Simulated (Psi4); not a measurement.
# C$_{2}$F$_{6}$: single-point calculation

C$_{2}$F$_{6}$, SMILES FC(F)(F)C(F)(F)F, computed with BLYP/6-31G*, RKS (Psi4 1.11).

The geometry comes from this level: PBE0-D4/def2-TZVP.

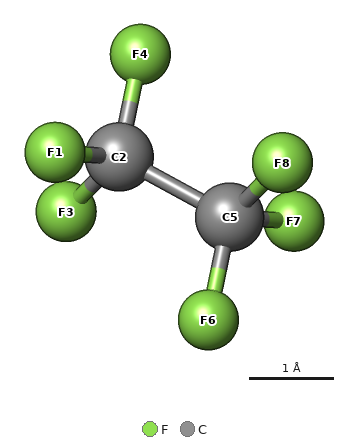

**Figure 1.** The structure (ball-and-stick view, seen at an oblique angle; atoms are numbered from 1 in the order of the input). Bond lengths as drawn: C–C 1.55 Å and C–F 1.33 Å.

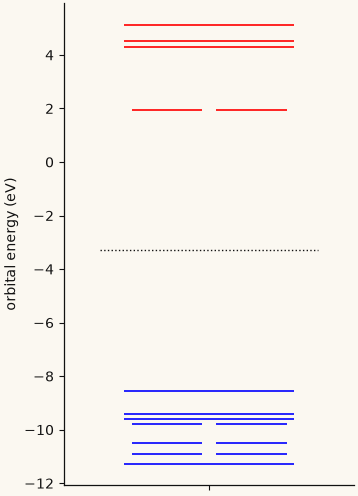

**Figure 2.** Orbital energies near the frontier; the dotted line parts filled from empty levels, and levels within 0.02 eV of each other stand side by side. Highest filled −8.57 eV, lowest empty 1.95 eV, 10.52 eV apart.

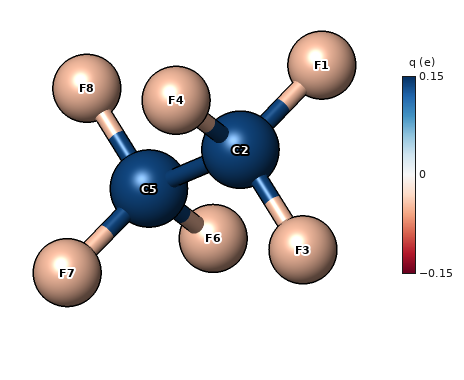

**Figure 3.** Löwdin charges, as the colour of each atom (ball-and-stick view, seen at a tilt; atoms are numbered from 1 in the order of the input). By element: F −0.05 and C +0.14 e.

The input that produced these results follows, with the program's output.

## Input file (job.json)
```
{
 "schema_name": "qcschema_input",
 "schema_version": 1,
 "molecule": {
  "schema_name": "qcschema_molecule",
  "schema_version": 2,
  "symbols": ["F", "C", "F", "F", "C", "F", "F", "F"],
  "geometry": [2.01363547, -1.44991127, 2.1769645, 1.25222702, -0.75078819, -0.10376486, 3.01613518, 0.68272025, -1.15447148, 0.90434733, -2.79038849, -1.51408637, -1.25226481, 0.7507315, 0.10372707, -0.90139936, 2.79617105, 1.5049023, -2.01951251, 1.44034925, -2.17790936, -3.01316831, -0.67888411, 1.16465711],
  "molecular_charge": 0,
  "molecular_multiplicity": 1,
  "fix_symmetry": "c1",
  "fix_com": true,
  "fix_orientation": true
 },
 "driver": "energy",
 "model": {
  "method": "blyp",
  "basis": "6-31G*"
 },
 "keywords": {
  "puream": true,
  "e_convergence": 1e-09,
  "d_convergence": 1e-08,
  "scf_type": "pk",
  "dft_radial_points": 99,
  "dft_spherical_points": 590,
  "scf_properties": ["MULLIKEN_CHARGES", "DIPOLE", "LOWDIN_CHARGES"]
 }
}
```

Run as:
```bash
psi4 --qcschema job.json -n 1 --memory 2200MB
```

## Log
```
Psi4 1.11 release

   => Loading Basis Set <=

    Name: 6-31G*
    Role: ORBITAL
    Keyword: BASIS

         ---------------------------------------------------------
                                   SCF
                              RKS Reference
                        1 Threads,   2098 MiB Core
         ---------------------------------------------------------

  ==> Geometry <==

    Molecular point group: c1
    Full point group: C1

    Geometry (in Bohr), charge = 0, multiplicity = 1:

       Center              X                  Y                   Z               Mass
    ------------   -----------------  -----------------  -----------------  -----------------
         F            2.013635470000    -1.449911270000     2.176964500000    18.998403162730
         C            1.252227020000    -0.750788190000    -0.103764860000    12.000000000000
         F            3.016135180000     0.682720250000    -1.154471480000    18.998403162730
         F            0.904347330000    -2.790388490000    -1.514086370000    18.998403162730
         C           -1.252264810000     0.750731500000     0.103727070000    12.000000000000
         F           -0.901399360000     2.796171050000     1.504902300000    18.998403162730
         F           -2.019512510000     1.440349250000    -2.177909360000    18.998403162730
         F           -3.013168310000    -0.678884110000     1.164657110000    18.998403162730

  Running in c1 symmetry.

  Rotational constants: A =      0.09515  B =      0.06161  C =      0.06161 [cm^-1]
  Rotational constants: A =   2852.44296  B =   1846.97178  C =   1846.97063 [MHz]
  Nuclear repulsion =  464.042411905118286

  Charge       = 0
  Multiplicity = 1
  Electrons    = 66
  Nalpha       = 33
  Nbeta        = 33

  ==> Algorithm <==

  SCF Algorithm Type is PK.
  DIIS enabled.
  MOM disabled.
  Fractional occupation disabled.
  Guess Type is SAD.
  Energy threshold   = 1.00e-09
  Density threshold  = 1.00e-08
  Integral threshold = 1.00e-12

  ==> Primary Basis <==

  Basis Set: 6-31G*
    Blend: 6-31G*
    Number of shells: 48
    Number of basis functions: 112
    Number of Cartesian functions: 120
    Spherical Harmonics?: true
    Max angular momentum: 2

  ==> DFT Potential <==

   => LibXC <=

    Version 7.1.2

   => Composite Functional: BLYP <=

    BLYP GGA Exchange-Correlation Functional

    Deriv               =              1
    GGA                 =           TRUE
    Meta                =          FALSE

    Exchange Hybrid     =          FALSE
    MP2 Hybrid          =          FALSE

   => Exchange Functionals <=

    1.0000     XC_GGA_X_B88

   => Correlation Functionals <=

    1.0000     XC_GGA_C_LYP

   => LibXC Density Thresholds  <==

    XC_GGA_C_LYP:  1.00E-14
    XC_GGA_X_B88:  1.00E-15

   => Molecular Quadrature <=

    Radial Scheme          =       TREUTLER
    Pruning Scheme         =           NONE
    Nuclear Scheme         =       TREUTLER

    Blocking Scheme        =         OCTREE
    BS radius alpha        =              1
    Pruning alpha          =              1
    Radial Points          =             99
    Spherical Points       =            590
    Total Points           =         439537
    Total Blocks           =           3126
    Max Points             =            256
    Max Functions          =            108
    Weights Tolerance      =       1.00E-15

  ==> Integral Setup <==

  Using in-core PK algorithm.
   Calculation information:
      Number of atoms:                   8
      Number of AO shells:              48
      Number of primitives:            120
      Number of atomic orbitals:       120
      Number of basis functions:       112

      Integral cutoff                 1.00e-12
      Number of threads:                 1

  Performing in-core PK
  Using 40049912 doubles for integral storage.
  We computed 587646 shell quartets total.
  Whereas there are 692076 unique shell quartets.

  ==> DiskJK: Disk-Based J/K Matrices <==

    J tasked:                  Yes
    K tasked:                   No
    wK tasked:                  No
    Memory [MiB]:             1200
    Schwarz Cutoff:          1E-12

  Cached 25.0% of DFT collocation blocks in 0.284 [GiB].

  Minimum eigenvalue in the overlap matrix is 3.7024042094E-03.
  Reciprocal condition number of the overlap matrix is 8.6776799794E-04.
    Using symmetric orthogonalization.

  ==> Pre-Iterations <==

  SCF Guess: Superposition of Atomic Densities via on-the-fly atomic UHF (no occupation information).

   -------------------------
    Irrep   Nso     Nmo
   -------------------------
     A        112     112
   -------------------------
    Total     112     112
   -------------------------

  ==> Iterations <==

                        Total Energy        Delta E     RMS |[F,P]|

   @RKS iter SAD:  -675.14372546360971   -6.75144e+02   0.00000e+00
   @RKS iter   1:  -675.06080806016530    8.29174e-02   5.56224e-03 DIIS/ADIIS
   @RKS iter   2:  -674.87357252619734    1.87236e-01   9.01193e-03 DIIS/ADIIS
   @RKS iter   3:  -675.16555919807854   -2.91987e-01   1.01639e-03 DIIS/ADIIS
   @RKS iter   4:  -675.17107318739306   -5.51399e-03   1.14106e-04 DIIS/ADIIS
   @RKS iter   5:  -675.17113340282174   -6.02154e-05   9.86386e-06 DIIS
   @RKS iter   6:  -675.17113380510966   -4.02288e-07   1.14393e-06 DIIS
   @RKS iter   7:  -675.17113381101774   -5.90808e-09   1.75374e-07 DIIS
   @RKS iter   8:  -675.17113381107083   -5.30918e-11   1.33638e-07 DIIS
   @RKS iter   9:  -675.17113381114154   -7.07132e-11   6.17503e-09 DIIS
  Energy and wave function converged.

  ==> Post-Iterations <==

   Electrons on quadrature grid:
      Ntotal   =   66.0000006340 ; deviation = 6.340e-07

    Orbital Energies [Eh]
    ---------------------

    Doubly Occupied:

       1A    -24.345414     2A    -24.345411     3A    -24.345376
       4A    -24.345374     5A    -24.345332     6A    -24.345330
       7A    -10.177302     8A    -10.177295     9A     -1.232596
      10A     -1.209530    11A     -1.137602    12A     -1.137598
      13A     -1.127060    14A     -1.127055    15A     -0.700064
      16A     -0.611361    17A     -0.566110    18A     -0.551641
      19A     -0.551640    20A     -0.523861    21A     -0.523859
      22A     -0.424738    23A     -0.414228    24A     -0.414227
      25A     -0.401285    26A     -0.401285    27A     -0.385346
      28A     -0.385344    29A     -0.359758    30A     -0.359756
      31A     -0.352379    32A     -0.345874    33A     -0.314761

    Virtual:

      34A      0.071802    35A      0.071807    36A      0.158336
      37A      0.166111    38A      0.188428    39A      0.223753
      40A      0.223761    41A      0.406791    42A      0.422355
      43A      0.451465    44A      0.451469    45A      0.530919
      46A      0.530921    47A      0.626384    48A      0.839581
      49A      0.976517    50A      0.976518    51A      1.052322
      52A      1.052328    53A      1.062386    54A      1.062390
      55A      1.087902    56A      1.122298    57A      1.201816
      58A      1.232163    59A      1.232165    60A      1.243154
      61A      1.243155    62A      1.274176    63A      1.282859
      64A      1.282861    65A      1.308315    66A      1.313247
      67A      1.313248    68A      1.319226    69A      1.409529
      70A      1.409535    71A      1.558869    72A      1.569873
      73A      1.569881    74A      1.652410    75A      1.652412
      76A      1.719881    77A      1.719881    78A      1.735563
      79A      1.752846    80A      1.752849    81A      1.763881
      82A      1.802901    83A      1.823190    84A      1.907428
      85A      1.907429    86A      1.916377    87A      1.916378
      88A      1.984204    89A      1.993087    90A      2.009253
      91A      2.042642    92A      2.042652    93A      2.046181
      94A      2.046185    95A      2.295054    96A      2.295061
      97A      2.312494    98A      2.343299    99A      2.343318
     100A      2.364608   101A      2.567699   102A      2.680455
     103A      2.680459   104A      2.745877   105A      2.862816
     106A      2.862823   107A      2.952512   108A      2.996001
     109A      2.996004   110A      3.012260   111A      3.012265
     112A      3.098647

    Final Occupation by Irrep:
              A
    DOCC [    33 ]
    NA   [    33 ]
    NB   [    33 ]

  @RKS Final Energy:  -675.17113381114154

   => Energetics <=

    Nuclear Repulsion Energy =            464.0424119051182856
    One-Electron Energy =               -1861.5684761655957118
    Two-Electron Energy =                 796.0471766262521669
    DFT Exchange-Correlation Energy =     -73.6922461769163988
    Empirical Dispersion Energy =           0.0000000000000000
    VV10 Nonlocal Energy =                  0.0000000000000000
    Total Energy =                       -675.1711338111415444

Computation Completed

Properties will be evaluated at   0.000000,   0.000000,   0.000000 [a0]

Properties computed using the SCF density matrix

 Multipole Moments:

 ------------------------------------------------------------------------------------
     Multipole            Electronic (a.u.)      Nuclear  (a.u.)        Total (a.u.)
 ------------------------------------------------------------------------------------

 L = 1.  Multiply by 2.5417464519 to convert [e a0] to [Debye]
 Dipole X            :         -0.0001620            0.0001135           -0.0000485
 Dipole Y            :         -0.0002382            0.0001700           -0.0000682
 Dipole Z            :         -0.0003415            0.0002836           -0.0000580
 Magnitude           :                                                    0.0001018

 ------------------------------------------------------------------------------------
  Mulliken Charges: (a.u.)
   Center  Symbol    Alpha    Beta     Spin     Total
       1     F     4.61575  4.61575  0.00000 -0.23151
       2     C     2.65275  2.65275  0.00000  0.69450
       3     F     4.61576  4.61576  0.00000 -0.23151
       4     F     4.61574  4.61574  0.00000 -0.23148
       5     C     2.65275  2.65275  0.00000  0.69450
       6     F     4.61575  4.61575  0.00000 -0.23151
       7     F     4.61575  4.61575  0.00000 -0.23149
       8     F     4.61575  4.61575  0.00000 -0.23150

   Total alpha = 33.00000, Total beta = 33.00000, Total charge =  0.00000

  Lowdin Charges: (a.u.)
   Center  Symbol    Alpha    Beta     Spin     Total
       1     F     4.52303  4.52303  0.00000 -0.04606
       2     C     2.93092  2.93092  0.00000  0.13817
       3     F     4.52303  4.52303  0.00000 -0.04607
       4     F     4.52302  4.52302  0.00000 -0.04603
       5     C     2.93092  2.93092  0.00000  0.13816
       6     F     4.52303  4.52303  0.00000 -0.04606
       7     F     4.52302  4.52302  0.00000 -0.04605
       8     F     4.52303  4.52303  0.00000 -0.04605

  Total alpha = 33.00000, Total beta = 33.00000, Total charge =  0.00000

	total time  =         19 seconds =       0.32 minutes

    Psi4 run time: 0:00:18.87
```

## File result.json
```
{
 "driver": "energy",
 "model": {
  "method": "blyp",
  "basis": "6-31G*"
 },
 "success": true,
 "return_result": -675.1711338111415,
 "properties": {
  "calcinfo_nbasis": 112,
  "calcinfo_nmo": 112,
  "calcinfo_nalpha": 33,
  "calcinfo_nbeta": 33,
  "calcinfo_natom": 8,
  "nuclear_repulsion_energy": 464.0424119051183,
  "return_energy": -675.1711338111415,
  "scf_one_electron_energy": -1861.5684761655957,
  "scf_two_electron_energy": 796.0471766262522,
  "scf_xc_energy": -73.6922461769164,
  "scf_dipole_moment": [-4.8535657429127355e-05, -6.817197645392348e-05, -5.797245148242425e-05],
  "scf_total_energy": -675.1711338111415,
  "scf_iterations": 9
 }
}
```

## Summary

```csv
quantity,value
outcome,converged
total energy,−675.171134 hartree
basis functions,112
HOMO,−8.57 eV
LUMO,1.95 eV
dipole moment,0.00 D
hardware,"1 thread of Intel Xeon @ 2.90GHz (Ice Lake), 64 GiB of memory available, shared host"
wall time,20 s
peak memory,0.83 GiB
```
